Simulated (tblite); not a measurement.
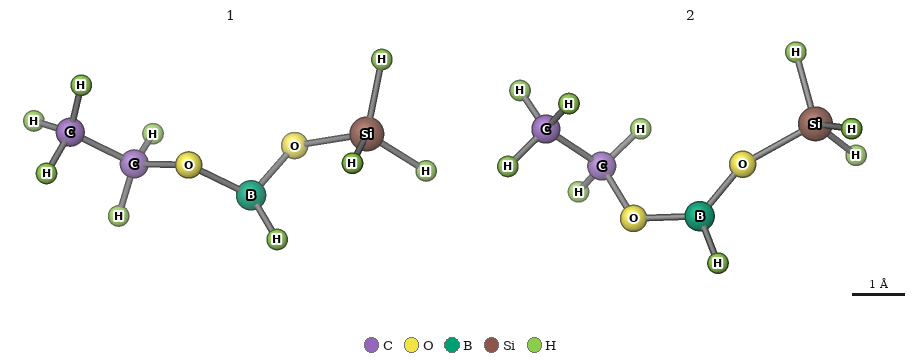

Two geometries of C2H9BO2Si, drawn at one scale. One is the start of a relaxation, the other its converged end. Style: ball-and-stick. Shown face on.

The calculation used GFN2-xTB geometry optimisation, gas phase in tblite. 

### Which of the two is the end point?

Structure 2 is the relaxed one. After 78 geometry steps the energy has fallen by 2.117 eV. An O atom moves most after the best rigid fit: 1.14 Å. Largest moves by element: O 1.14 Å, H 1.05 Å, B 0.78 Å, C 0.31 Å, Si 0.29 Å. Among the contacts that change: B–Si 2.539 → 2.880 Å, B–O 1.468 → 1.337 Å, O–Si 1.708 → 1.606 Å, C–H 1.134 → 1.087 Å. Bond angles that change, for instance: B–O–Si 106.5° → 155.9°, C–O–B 109.8° → 123.9°, O–B–O 114.2° → 122.7°. Among other motions, groups turn about C–O by about 65°, O–Si by about 30°. Cost: 0.66 s on 1 thread of Arm Neoverse N1, on a shared host.
